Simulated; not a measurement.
# 79SiO₂–7BaO–7CaO–7Na₂O (mol %) glass before and after relaxation

A 79SiO₂–7BaO–7CaO–7Na₂O (mol %) glass at 2.72 g/cm³. 166 atoms were held at 4000 K as a melt, then quenched to 300 K at 50 K/ps, with the pair potential of Pedone and co-workers (2006). After that the atoms were relaxed with PBE in the fixed cell. The plots compare the cell that the potential left with the relaxed one, as smoothed shares.

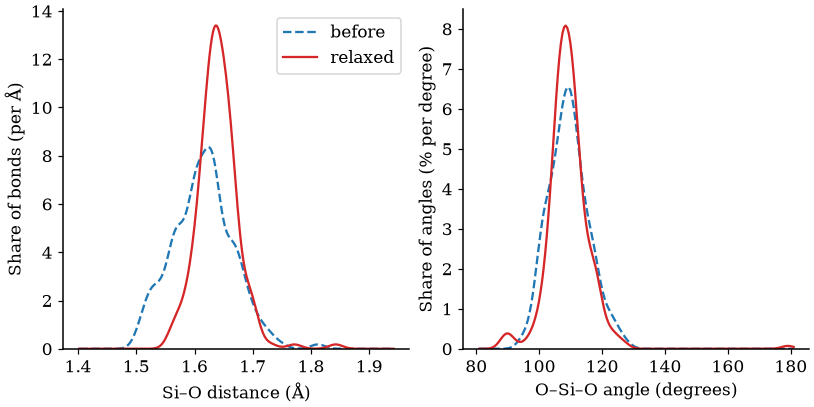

The mean Si–O bond goes from 1.615 to 1.640 Å, and its spread from 0.052 to 0.035 Å. The O–Si–O angles average 109.3° before and 109.3° after, with standard deviations of 6.3° and 7.1°. The relaxation frees 91 meV per atom; the start was a snapshot at 300 K, so about 39 meV of it is heat, and part of the first spread is thermal motion. One of the 46 Si atoms ends with another number of O neighbours.

Unless a measurement is named, the values are calculated.

Measured cost of the runs behind these results (PBE, Ba2Na4Ca2Si23O52, 166 atoms, k-mesh 1×1×1, cutoff 420 eV), all on 4 threads of Arm Neoverse V2, shared host:

| run | wall time |
| --- | --- |
| SCF and DOS | 70 s |
| relaxation of atoms | 12 min |
